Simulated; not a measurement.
## Geometry relaxation of MoW3S8 (part 1 of 2)

The run: geometry relaxation of MoW3S8 (Pmm2, 12 atoms in the cell). Method and program: DFT, r2SCAN+rVV10, plane waves, PAW, no spin polarisation.

The structure was built on a prototype by a generator; it need not be a known phase. The geometry comes from this level: pbe-d3bj.

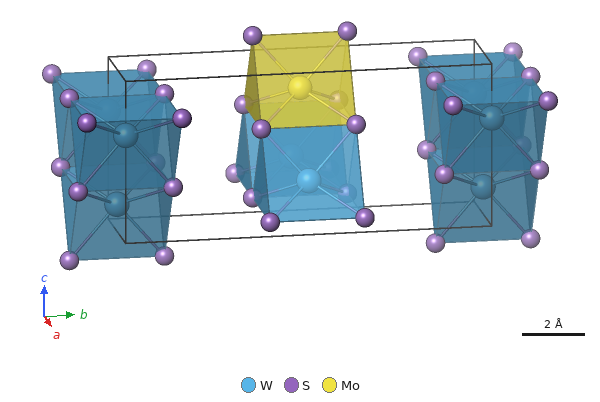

The input geometry (polyhedral view of the cell of the calculation, seen slightly off an axis; polyhedra are completed across the faces of the cell). An atom can appear more than once, as a periodic image.

### The input
```yaml
crystal:
  lattice:
    - [3.1529679137, 0.0, 0.0]
    - [0.0, 12.1300169355, 0.0]
    - [0.0, 0.0, 5.4621263232]
  atoms:
    - { symbol: W, position: [0.0, 0.5, 0.3343051209] }
    - { symbol: W, position: [0.5, 0.0, 0.16665632] }
    - { symbol: S, position: [0.0, 0.1298565145, 0.3334026356] }
    - { symbol: S, position: [0.5, 0.3706434327, 0.1666263261] }
    - { symbol: S, position: [0.0, 0.8701434855, 0.3334026356] }
    - { symbol: S, position: [0.5, 0.6293565673, 0.1666263261] }
    - { symbol: Mo, position: [0.5, 0.5, 0.8323935819] }
    - { symbol: W, position: [0.0, 0.0, 0.666716296] }
    - { symbol: S, position: [0.5, 0.1298762694, 0.8333413302] }
    - { symbol: S, position: [0.0, 0.3705812373, 0.6665940638] }
    - { symbol: S, position: [0.5, 0.8701237306, 0.8333413302] }
    - { symbol: S, position: [0.0, 0.6294187627, 0.6665940638] }
kpoints:
  mp_grid: { grid: [8, 2, 4] }
hamiltonian:
  xc: r2scan
  dispersion: rvv10
scf:
  occupations: { method: fermi_dirac, width: 0.02 }
relax:
  f_tol: 0.005
  cell: {}
```

Hardware: 1 × NVIDIA H100 80GB HBM3, 2 threads of AMD EPYC (Zen 3), 1656 GiB of memory available, shared host.

### Log
```
Engine: dft, x86_64-unknown-linux-gnu
Pseudopotentials: kind: paw
Pseudopotential: W, paw, valence charge 14, recommended cutoff 500 eV (meta_gga), W.paw
Pseudopotential: S, paw, valence charge 6, recommended cutoff 500 eV (meta_gga), S.paw
Pseudopotential: Mo, paw, valence charge 14, recommended cutoff 500 eV (meta_gga), Mo.paw
Functional definition: r2SCAN+rVV10
  parameter k0 = 0.174
  parameter k1 = 0.065
  parameter a1 = 4.9479
  exchange = r2scan_x(k0 = k0, k1 = k1, a1 = a1)
  correlation = r2scan_c + rvv10(11.95, 0.0093)
Crystal: 12 atoms, lattice volume = 208.902 Å³
Basis set: ecut = 500 eV, 5289 PW (Γ), exchange–correlation on 108×400×180 points (64 copies of the dense FFT grid, shifted against one another)
Bands: 64, of which v1, the nominal top of the filled ones, is band 52 counted from 1 (51 counted from 0)
Symmetry: 4 space group operations
Space group: Pmm2 (ITA 25), of the structure as read, at distance tolerance 5.9e-5 Å
k-points: 30 of 64 (time reversal used)
Non-local potential: W, projectors of the file, l = 0: 3, l = 1: 2, l = 2: 2, l = 3: 1
Non-local potential: S, projectors of the file, l = 0: 2, l = 1: 2, l = 2: 2
Non-local potential: Mo, projectors of the file, l = 0: 3, l = 1: 2, l = 2: 2, l = 3: 1
PAW form: soft (Blöchl's): semilocal exchange-correlation on the pseudo side does not see the compensation charge
rVV10 density: all electrons in the spheres
PAW frozen core: W, regenerated for the run's functional (the file was generated under x = pbe(κ = 0.804, μ = 0.2195149727645171), c = pbe(β = 0.06672455060314922))
PAW frozen core: S, regenerated for the run's functional (the file was generated under x = pbe(κ = 0.804, μ = 0.2195149727645171), c = pbe(β = 0.06672455060314922))
PAW frozen core: Mo, regenerated for the run's functional (the file was generated under x = pbe(κ = 0.804, μ = 0.2195149727645171), c = pbe(β = 0.06672455060314922))
PAW one-centre angular grid: W, 590 points (default); XC on 160 Gauss nodes
PAW one-centre angular grid: S, 302 points (default); XC on 160 Gauss nodes
PAW one-centre angular grid: Mo, 590 points (default); XC on 160 Gauss nodes
Initial density: superposition of atomic densities (neutral atoms: chi_scale 0, normalization atom), corrected by the library's trained network
Initial wavefunctions: pseudopotential atomic-orbital guess
Functional: x = r2scan, c = r2scan + rvv10(b = 11.95, C = 0.0093); τ floored in thin density (d = 2e-4 eV/Å³)
SCF iter   1: F=—  HF=-43402.548602 eV  |F-HF|=—  |Δ(HF+E_count)|=         —  Δρ=9.81e-3  dr2=2.76e-1  dr2_τ=3.05e-1  ethr=1.77e-3  ⟨swp⟩=6.9  Hψ=8461  notcnv=0
preconditioner: auto → Resta (q_TF=auto, 2.429 Å⁻¹)  ε∞=7.2  [insulator: Δε(μ)=0.939 eV  Ē_g=8.729 eV  σ=0.020 eV  W_gap=1.00  n_scr=54 (ndim 8)  ℏωp=21.8 eV  f_vac=0.011  D(μ)=0.00/eV (n_scr^D=0)  ε∞_Penn≈7.2]
SCF iter   2: F=—  HF=-43402.789541 eV  |F-HF|=—  |Δ(HF+E_count)|=   2.41e-1  Δρ=5.82e-3  dr2=8.75e-2  dr2_τ=1.78e-2  ethr=2.66e-4  ⟨swp⟩=3.0  Hψ=3613  notcnv=0  defer=60
SCF iter   3: F=—  HF=-43402.789211 eV  |F-HF|=—  |Δ(HF+E_count)|=   3.31e-4  Δρ=3.54e-3  dr2=1.85e-2  dr2_τ=1.56e-3  ethr=8.41e-5  ⟨swp⟩=2.9  Hψ=2784  notcnv=0
automatic band count: iteration 3 solves 62 bands in place of 64: the levels show a gap, and the empty bands left out lie too high to hold charge; the band table lists the bands solved (type scf.n_extra_bands for more)
SCF iter   4: F=—  HF=-43402.796809 eV  |F-HF|=—  |Δ(HF+E_count)|=   7.60e-3  Δρ=1.06e-3  dr2=4.22e-3  dr2_τ=6.15e-4  ethr=1.78e-5  ⟨swp⟩=3.0  Hψ=3122  notcnv=0
SCF iter   5: F=—  HF=-43402.796414 eV  |F-HF|=—  |Δ(HF+E_count)|=   3.95e-4  Δρ=2.50e-4  dr2=2.66e-4  dr2_τ=1.43e-5  ethr=4.06e-6  ⟨swp⟩=2.5  Hψ=3033  notcnv=0  defer=2
SCF iter   6: F=—  HF=-43402.796584 eV  |F-HF|=—  |Δ(HF+E_count)|=   1.70e-4  Δρ=9.22e-5  dr2=4.56e-5  dr2_τ=1.16e-6  ethr=2.56e-7  ⟨swp⟩=2.2  Hψ=2639  notcnv=0
automatic band count: iteration 6 solves 61 bands in place of 62: the levels show a gap, and the empty bands left out lie too high to hold charge; the band table lists the bands solved (type scf.n_extra_bands for more)
SCF iter   7: F=—  HF=-43402.796588 eV  |F-HF|=—  |Δ(HF+E_count)|=   3.98e-6  Δρ=5.54e-5  dr2=1.59e-5  dr2_τ=2.00e-6  ethr=4.39e-8  ⟨swp⟩=2.0  Hψ=2757  notcnv=0
SCF iter   8: F=—  HF=-43402.796585 eV  |F-HF|=—  |Δ(HF+E_count)|=   2.30e-6  Δρ=1.41e-5  dr2=6.76e-7  dr2_τ=6.80e-8  ethr=1.52e-8  ⟨swp⟩=2.0  Hψ=2583  notcnv=0
SCF iter   9: F=—  HF=-43402.796586 eV  |F-HF|=—  |Δ(HF+E_count)|=   1.80e-7  Δρ=6.39e-6  dr2=2.09e-7  dr2_τ=2.26e-8  ethr=6.50e-10  ⟨swp⟩=2.0  Hψ=2804  notcnv=0
SCF iter  10: F=-43402.796586 eV  HF=-43402.796586 eV  |F-HF|=4.00e-8  |Δ(HF+E_count)|=   1.08e-8  Δρ=3.26e-6  dr2=5.55e-8  dr2_τ=7.00e-9  ethr=9.62e-11  ⟨swp⟩=5.0  Hψ=6635  notcnv=0
SCF 1 converged in 10 iterations: F = -43402.796586 eV  dr2 = 5.55e-8
  greatest PAW one-centre occupation: 0.999 electrons in one spin orbital (limit 2), on the W atom at site 0 (counted from 0), in its partial waves of l = 0
relax step   1: F+E_penalty+E_count = -43402.79658553 eV  Δ(F+E_penalty+E_count) = +0.000e0 eV  max|allowed force component| = 2.368e-1 eV/Å  Δτ_max = 0.0000 Å  P = +1.111 GPa  Ω = 208.902 Å³  (10 SCF iters, dr2 threshold 1.00e-7 eV, accepted)
Crystal: 12 atoms, lattice volume = 228.792 Å³
Basis set: ecut = 500 eV, 5777 PW (Γ), exchange–correlation on 108×400×180 points (64 copies of the dense FFT grid, shifted against one another)
rVV10 density: all electrons in the spheres
Initial density: handed on by an earlier stage of this run
Initial wavefunctions: those handed on with the density
iter 1 solved again at ethr=2.73e-4 eV; its pass at ethr=3.10e-3 eV (dr2=2.84e-1 eV) is discarded
SCF iter   1: F=—  HF=-43401.219943 eV  |F-HF|=—  |Δ(HF+E_count)|=         —  Δρ=9.65e-3  dr2=2.83e-1  dr2_τ=1.01e0  ethr=2.73e-4  ⟨swp⟩=1.7  Hψ=10308  notcnv=0
automatic band count: iteration 1 solves 60 bands in place of 64: the levels show a gap, and the empty bands left out lie too high to hold charge; the band table lists the bands solved (type scf.n_extra_bands for more)
preconditioner: auto → Resta (q_TF=auto, 2.392 Å⁻¹)  ε∞=7.4  [insulator: Δε(μ)=0.817 eV  Ē_g=8.262 eV  σ=0.020 eV  W_gap=1.00  n_scr=54 (ndim 8)  ℏωp=20.8 eV  f_vac=0.057  D(μ)=0.00/eV (n_scr^D=0)  ε∞_Penn≈7.4]
SCF iter   2: F=—  HF=-43402.675104 eV  |F-HF|=—  |Δ(HF+E_count)|=    1.46e0  Δρ=6.96e-3  dr2=1.22e-1  dr2_τ=7.08e-3  ethr=2.72e-4  ⟨swp⟩=3.3  Hψ=3578  notcnv=0
SCF iter   3: F=—  HF=-43402.663475 eV  |F-HF|=—  |Δ(HF+E_count)|=   1.16e-2  Δρ=3.01e-3  dr2=3.85e-2  dr2_τ=2.98e-3  ethr=1.17e-4  ⟨swp⟩=2.6  Hψ=3039  notcnv=0
SCF iter   4: F=—  HF=-43402.663692 eV  |F-HF|=—  |Δ(HF+E_count)|=   2.17e-4  Δρ=1.78e-3  dr2=1.60e-2  dr2_τ=1.37e-3  ethr=3.70e-5  ⟨swp⟩=3.2  Hψ=3154  notcnv=0
SCF iter   5: F=—  HF=-43402.661813 eV  |F-HF|=—  |Δ(HF+E_count)|=   1.88e-3  Δρ=7.88e-4  dr2=2.27e-3  dr2_τ=1.96e-4  ethr=1.54e-5  ⟨swp⟩=2.3  Hψ=2705  notcnv=0
SCF iter   6: F=—  HF=-43402.661810 eV  |F-HF|=—  |Δ(HF+E_count)|=   2.88e-6  Δρ=1.99e-4  dr2=2.80e-4  dr2_τ=2.65e-5  ethr=2.18e-6  ⟨swp⟩=2.1  Hψ=2384  notcnv=0
SCF iter   7: F=—  HF=-43402.661998 eV  |F-HF|=—  |Δ(HF+E_count)|=   1.88e-4  Δρ=1.01e-4  dr2=4.93e-5  dr2_τ=6.65e-6  ethr=2.69e-7  ⟨swp⟩=2.0  Hψ=2680  notcnv=0
SCF iter   8: F=—  HF=-43402.661991 eV  |F-HF|=—  |Δ(HF+E_count)|=   7.34e-6  Δρ=4.04e-5  dr2=7.63e-6  dr2_τ=4.76e-7  ethr=4.74e-8  ⟨swp⟩=2.0  Hψ=2654  notcnv=0
SCF iter   9: F=-43402.661989 eV  HF=-43402.661990 eV  |F-HF|=4.01e-7  |Δ(HF+E_count)|=   6.69e-7  Δρ=7.87e-6  dr2=6.02e-7  dr2_τ=1.76e-8  ethr=1.15e-9  ⟨swp⟩=3.2  Hψ=7314  notcnv=0
SCF 2 converged in 9 iterations: F = -43402.661989 eV  dr2 = 6.02e-7
relax step   2: F+E_penalty+E_count = -43402.66198943 eV  Δ(F+E_penalty+E_count) = +1.346e-1 eV  max|allowed force component| = 6.164e-1 eV/Å  Δτ_max = 0.1277 Å  P = -0.660 GPa  Ω = 228.792 Å³  energy of the carried Pulay correction = -5.312e-3 eV  (9 SCF iters, dr2 threshold 1.20e-6 eV, rejected (line search))
Crystal: 12 atoms, lattice volume = 216.466 Å³
Basis set: ecut = 500 eV, 5523 PW (Γ), exchange–correlation on 108×400×180 points (64 copies of the dense FFT grid, shifted against one another)
rVV10 density: all electrons in the spheres
iter 1 solved again at ethr=1.33e-4 eV; its pass at ethr=3.10e-3 eV (dr2=1.38e-1 eV) is discarded
SCF iter   1: F=—  HF=-43402.760442 eV  |F-HF|=—  |Δ(HF+E_count)|=         —  Δρ=5.93e-3  dr2=1.34e-1  dr2_τ=3.45e-1  ethr=1.33e-4  ⟨swp⟩=2.2  Hψ=9834  notcnv=0
automatic band count: iteration 1 solves 60 bands in place of 64: the levels show a gap, and the empty bands left out lie too high to hold charge; the band table lists the bands solved (type scf.n_extra_bands for more)
preconditioner: auto → Resta (q_TF=auto, 2.415 Å⁻¹)  ε∞=7.6  [insulator: Δε(μ)=1.027 eV  Ē_g=8.352 eV  σ=0.020 eV  W_gap=1.00  n_scr=54 (ndim 8)  ℏωp=21.4 eV  f_vac=0.012  D(μ)=0.00/eV (n_scr^D=0)  ε∞_Penn≈7.6]
SCF iter   2: F=—  HF=-43402.854857 eV  |F-HF|=—  |Δ(HF+E_count)|=   9.44e-2  Δρ=4.17e-3  dr2=3.80e-2  dr2_τ=2.78e-3  ethr=1.29e-4  ⟨swp⟩=3.4  Hψ=3343  notcnv=0
SCF iter   3: F=—  HF=-43402.853083 eV  |F-HF|=—  |Δ(HF+E_count)|=   1.77e-3  Δρ=1.83e-3  dr2=1.18e-2  dr2_τ=1.01e-3  ethr=3.66e-5  ⟨swp⟩=2.8  Hψ=2785  notcnv=0
SCF iter   4: F=—  HF=-43402.852779 eV  |F-HF|=—  |Δ(HF+E_count)|=   3.04e-4  Δρ=8.64e-4  dr2=4.12e-3  dr2_τ=3.92e-4  ethr=1.13e-5  ⟨swp⟩=2.4  Hψ=2877  notcnv=0
SCF iter   5: F=—  HF=-43402.852351 eV  |F-HF|=—  |Δ(HF+E_count)|=   4.28e-4  Δρ=3.95e-4  dr2=5.90e-4  dr2_τ=4.13e-5  ethr=3.96e-6  ⟨swp⟩=2.0  Hψ=2469  notcnv=0
SCF iter   6: F=—  HF=-43402.852438 eV  |F-HF|=—  |Δ(HF+E_count)|=   8.68e-5  Δρ=9.70e-5  dr2=4.95e-5  dr2_τ=5.71e-6  ethr=5.67e-7  ⟨swp⟩=2.0  Hψ=2534  notcnv=0
SCF iter   7: F=—  HF=-43402.852304 eV  |F-HF|=—  |Δ(HF+E_count)|=   1.34e-4  Δρ=5.18e-5  dr2=1.22e-5  dr2_τ=1.83e-6  ethr=4.76e-8  ⟨swp⟩=2.0  Hψ=2761  notcnv=0
SCF iter   8: F=—  HF=-43402.852482 eV  |F-HF|=—  |Δ(HF+E_count)|=   1.78e-4  Δρ=1.82e-5  dr2=1.13e-6  dr2_τ=5.54e-8  ethr=1.17e-8  ⟨swp⟩=2.0  Hψ=2638  notcnv=0
SCF iter   9: F=—  HF=-43402.852482 eV  |F-HF|=—  |Δ(HF+E_count)|=   9.86e-8  Δρ=3.21e-6  dr2=7.10e-8  dr2_τ=1.93e-9  ethr=1.09e-9  ⟨swp⟩=2.0  Hψ=2854  notcnv=0
SCF iter  10: F=—  HF=-43402.852482 eV  |F-HF|=—  |Δ(HF+E_count)|=   4.69e-9  Δρ=1.19e-6  dr2=1.16e-8  dr2_τ=5.30e-10  ethr=6.83e-11  ⟨swp⟩=2.0  Hψ=2583  notcnv=0
SCF iter  11: F=—  HF=-43402.852482 eV  |F-HF|=—  |Δ(HF+E_count)|=  4.37e-11  Δρ=1.38e-6  dr2=1.20e-8  dr2_τ=1.17e-9  ethr=1.11e-11  ⟨swp⟩=2.0  Hψ=2682  notcnv=0
SCF iter  12: F=—  HF=-43402.852482 eV  |F-HF|=—  |Δ(HF+E_count)|=   1.65e-9  Δρ=2.88e-7  dr2=4.50e-10  dr2_τ=3.45e-11  ethr=1.11e-11  ⟨swp⟩=2.0  Hψ=2553  notcnv=0
SCF iter  13: F=-43402.852482 eV  HF=-43402.852482 eV  |F-HF|=1.46e-11  |Δ(HF+E_count)|=  1.46e-11  Δρ=6.74e-8  dr2=1.84e-11  dr2_τ=1.27e-12  ethr=1.00e-12  ⟨swp⟩=5.0  Hψ=6834  notcnv=0
SCF 3 converged in 13 iterations: F = -43402.852482 eV  dr2 = 1.84e-11
relax step   3: F+E_penalty+E_count = -43402.85248173 eV  Δ(F+E_penalty+E_count) = -5.590e-2 eV  max|allowed force component| = 1.721e-2 eV/Å  Δτ_max = 0.0505 Å  P = +0.085 GPa  Ω = 216.466 Å³  energy of the carried Pulay correction = -2.078e-3 eV  (13 SCF iters, accepted)
Crystal: 12 atoms, lattice volume = 217.046 Å³
Basis set: ecut = 500 eV, 5531 PW (Γ), exchange–correlation on 108×400×180 points (64 copies of the dense FFT grid, shifted against one another)
rVV10 density: all electrons in the spheres
iter 1 solved again at ethr=1.76e-7 eV; its pass at ethr=3.10e-3 eV (dr2=1.83e-4 eV) is discarded
SCF iter   1: F=—  HF=-43402.851412 eV  |F-HF|=—  |Δ(HF+E_count)|=         —  Δρ=3.60e-4  dr2=2.13e-4  dr2_τ=1.55e-3  ethr=1.76e-7  ⟨swp⟩=3.3  Hψ=10040  notcnv=0
automatic band count: iteration 1 solves 60 bands in place of 64: the levels show a gap, and the empty bands left out lie too high to hold charge; the band table lists the bands solved (type scf.n_extra_bands for more)
preconditioner: auto → Resta (q_TF=auto, 2.413 Å⁻¹)  ε∞=7.6  [insulator: Δε(μ)=1.081 eV  Ē_g=8.354 eV  σ=0.020 eV  W_gap=1.00  n_scr=54 (ndim 8)  ℏωp=21.4 eV  f_vac=0.017  D(μ)=0.00/eV (n_scr^D=0)  ε∞_Penn≈7.6]
SCF iter   2: F=—  HF=-43402.852983 eV  |F-HF|=—  |Δ(HF+E_count)|=   1.57e-3  Δρ=2.42e-4  dr2=9.48e-5  dr2_τ=3.74e-6  ethr=1.76e-7  ⟨swp⟩=2.2  Hψ=3363  notcnv=0
SCF iter   3: F=—  HF=-43402.852992 eV  |F-HF|=—  |Δ(HF+E_count)|=   9.14e-6  Δρ=9.19e-5  dr2=2.85e-5  dr2_τ=4.15e-6  ethr=9.12e-8  ⟨swp⟩=2.0  Hψ=2679  notcnv=0
SCF iter   4: F=—  HF=-43402.852992 eV  |F-HF|=—  |Δ(HF+E_count)|=   2.24e-7  Δρ=2.71e-5  dr2=3.12e-6  dr2_τ=3.93e-7  ethr=2.74e-8  ⟨swp⟩=2.0  Hψ=2505  notcnv=0
SCF iter   5: F=—  HF=-43402.852993 eV  |F-HF|=—  |Δ(HF+E_count)|=   2.17e-7  Δρ=2.26e-5  dr2=2.51e-6  dr2_τ=2.54e-7  ethr=3.00e-9  ⟨swp⟩=2.0  Hψ=2642  notcnv=0
SCF iter   6: F=—  HF=-43402.852992 eV  |F-HF|=—  |Δ(HF+E_count)|=   2.10e-7  Δρ=1.09e-5  dr2=5.07e-7  dr2_τ=2.39e-8  ethr=2.41e-9  ⟨swp⟩=2.0  Hψ=2385  notcnv=0
SCF iter   7: F=-43402.852992 eV  HF=-43402.852992 eV  |F-HF|=5.76e-8  |Δ(HF+E_count)|=   4.08e-8  Δρ=3.98e-6  dr2=7.41e-8  dr2_τ=1.05e-8  ethr=2.04e-10  ⟨swp⟩=5.0  Hψ=6651  notcnv=0
SCF 4 converged in 7 iterations: F = -43402.852992 eV  dr2 = 7.41e-8
relax step   4: F+E_penalty+E_count = -43402.85299231 eV  Δ(F+E_penalty+E_count) = -5.106e-4 eV  max|allowed force component| = 8.284e-3 eV/Å  Δτ_max = 0.0043 Å  P = +0.061 GPa  Ω = 217.046 Å³  energy of the carried Pulay correction = -2.235e-3 eV  (7 SCF iters, dr2 threshold 2.12e-7 eV, accepted)
Crystal: 12 atoms, lattice volume = 217.314 Å³
rVV10 density: all electrons in the spheres
iter 1 solved again at ethr=2.64e-8 eV; its pass at ethr=3.10e-3 eV (dr2=2.74e-5 eV) is discarded
SCF iter   1: F=—  HF=-43402.852734 eV  |F-HF|=—  |Δ(HF+E_count)|=         —  Δρ=1.34e-4  dr2=4.04e-5  dr2_τ=2.53e-4  ethr=2.64e-8  ⟨swp⟩=3.5  Hψ=9871  notcnv=0
automatic band count: iteration 1 solves 60 bands in place of 64: the levels show a gap, and the empty bands left out lie too high to hold charge; the band table lists the bands solved (type scf.n_extra_bands for more)
preconditioner: auto → Resta (q_TF=auto, 2.413 Å⁻¹)  ε∞=7.5  [insulator: Δε(μ)=1.090 eV  Ē_g=8.353 eV  σ=0.020 eV  W_gap=1.00  n_scr=54 (ndim 8)  ℏωp=21.4 eV  f_vac=0.017  D(μ)=0.00/eV (n_scr^D=0)  ε∞_Penn≈7.5]
SCF iter   2: F=—  HF=-43402.852993 eV  |F-HF|=—  |Δ(HF+E_count)|=   2.59e-4  Δρ=9.60e-5  dr2=1.69e-5  dr2_τ=9.14e-7  ethr=2.64e-8  ⟨swp⟩=2.5  Hψ=3291  notcnv=0
SCF iter   3: F=—  HF=-43402.852993 eV  |F-HF|=—  |Δ(HF+E_count)|=   1.73e-7  Δρ=3.85e-5  dr2=3.68e-6  dr2_τ=4.85e-7  ethr=1.63e-8  ⟨swp⟩=2.0  Hψ=2570  notcnv=0
SCF iter   4: F=—  HF=-43402.852994 eV  |F-HF|=—  |Δ(HF+E_count)|=   4.22e-7  Δρ=1.05e-5  dr2=5.13e-7  dr2_τ=5.08e-8  ethr=3.54e-9  ⟨swp⟩=2.0  Hψ=2536  notcnv=0
SCF iter   5: F=—  HF=-43402.852994 eV  |F-HF|=—  |Δ(HF+E_count)|=   6.37e-9  Δρ=7.02e-6  dr2=2.57e-7  dr2_τ=2.02e-8  ethr=4.93e-10  ⟨swp⟩=2.0  Hψ=2613  notcnv=0
SCF iter   6: F=—  HF=-43402.852994 eV  |F-HF|=—  |Δ(HF+E_count)|=   1.90e-8  Δρ=3.93e-6  dr2=8.33e-8  dr2_τ=5.87e-9  ethr=2.47e-10  ⟨swp⟩=2.0  Hψ=2511  notcnv=0
SCF iter   7: F=-43402.852994 eV  HF=-43402.852994 eV  |F-HF|=2.09e-8  |Δ(HF+E_count)|=   5.15e-9  Δρ=2.27e-6  dr2=2.47e-8  dr2_τ=3.01e-9  ethr=3.68e-11  ⟨swp⟩=4.8  Hψ=6145  notcnv=0
SCF 5 converged in 7 iterations: F = -43402.852994 eV  dr2 = 2.47e-8
relax step   5: F+E_penalty+E_count = -43402.85299377 eV  Δ(F+E_penalty+E_count) = -1.463e-6 eV  max|allowed force component| = 2.693e-3 eV/Å  Δτ_max = 0.0016 Å  P = +0.008 GPa  Ω = 217.314 Å³  energy of the carried Pulay correction = -2.307e-3 eV  (7 SCF iters, dr2 threshold 3.83e-8 eV, accepted)
Basis set: ecut = 500 eV, 5531 PW (Γ), exchange–correlation on 108×432×180 points (64 copies of the dense FFT grid, shifted against one another)
rVV10 density: all electrons in the spheres
Initial wavefunctions: pseudopotential atomic-orbital guess (no wavefunctions were taken with the density)
iter 1 solved again at ethr=3.38e-7 eV; its pass at ethr=3.10e-3 eV (dr2=3.51e-4 eV) is discarded
SCF iter   1: F=—  HF=-43402.855104 eV  |F-HF|=—  |Δ(HF+E_count)|=         —  Δρ=8.82e-5  dr2=1.78e-6  dr2_τ=2.00e-5  ethr=3.38e-7  ⟨swp⟩=3.7  Hψ=13156  notcnv=0
preconditioner: auto → Resta (q_TF=auto, 2.413 Å⁻¹)  ε∞=7.1  [insulator: Δε(μ)=1.091 eV  Ē_g=8.670 eV  σ=0.020 eV  W_gap=1.00  n_scr=54 (ndim 8)  ℏωp=21.4 eV  f_vac=0.018  D(μ)=0.00/eV (n_scr^D=0)  ε∞_Penn≈7.1]
SCF iter   2: F=—  HF=-43402.855364 eV  |F-HF|=—  |Δ(HF+E_count)|=   2.59e-4  Δρ=4.58e-5  dr2=4.77e-7  dr2_τ=9.69e-7  ethr=1.71e-9  ⟨swp⟩=2.9  Hψ=3612  notcnv=0
SCF iter   3: F=—  HF=-43402.855365 eV  |F-HF|=—  |Δ(HF+E_count)|=   1.95e-6  Δρ=4.79e-6  dr2=9.09e-8  dr2_τ=1.16e-8  ethr=4.58e-10  ⟨swp⟩=2.0  Hψ=3263  notcnv=0
SCF iter   4: F=—  HF=-43402.855365 eV  |F-HF|=—  |Δ(HF+E_count)|=   5.36e-9  Δρ=1.46e-6  dr2=2.46e-9  dr2_τ=1.28e-9  ethr=8.74e-11  ⟨swp⟩=2.0  Hψ=2333  notcnv=0
SCF iter   5: F=—  HF=-43402.855365 eV  |F-HF|=—  |Δ(HF+E_count)|=  8.66e-10  Δρ=5.51e-7  dr2=2.70e-10  dr2_τ=1.44e-10  ethr=2.37e-12  ⟨swp⟩=2.0  Hψ=2811  notcnv=0
SCF iter   6: F=-43402.855365 eV  HF=-43402.855365 eV  |F-HF|=2.18e-11  |Δ(HF+E_count)|=  3.27e-10  Δρ=9.45e-8  dr2=4.12e-11  dr2_τ=6.39e-12  ethr=1.00e-12  ⟨swp⟩=5.5  Hψ=7776  notcnv=0
SCF 6 converged in 6 iterations: F = -43402.855365 eV  dr2 = 4.12e-11
relax step   6: F+E_penalty+E_count = -43402.85536546 eV  Δ(F+E_penalty+E_count) = -2.372e-3 eV  max|allowed force component| = 2.718e-3 eV/Å  Δτ_max = 0.0000 Å  P = +0.010 GPa  Ω = 217.314 Å³  stress off target by 1.46e-2 GPa  SCF on the basis re-selected at this cell (its energy is not comparable with the rows above)  (6 SCF iters)
```

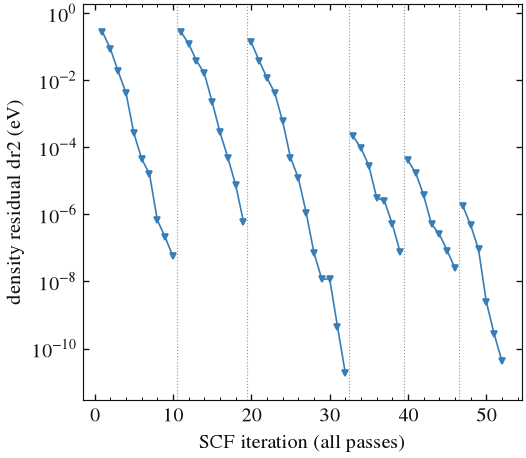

Convergence of the self-consistent field: density residual dr2 against the SCF iteration. The dotted lines part the SCF passes of the relaxation: geometry steps, rejected trials and re-solves on a re-selected basis. The 6 passes take 6 to 13 iterations each, 52 in all.

Run time: the r2SCAN+rVV10 relaxation behind this (12 atoms in its input) took 17 s of wall time on one NVIDIA H100 GPU, with 2 threads of AMD EPYC 7R13 (Zen 3). The machine was shared, so the time is rough. The program was a development build.
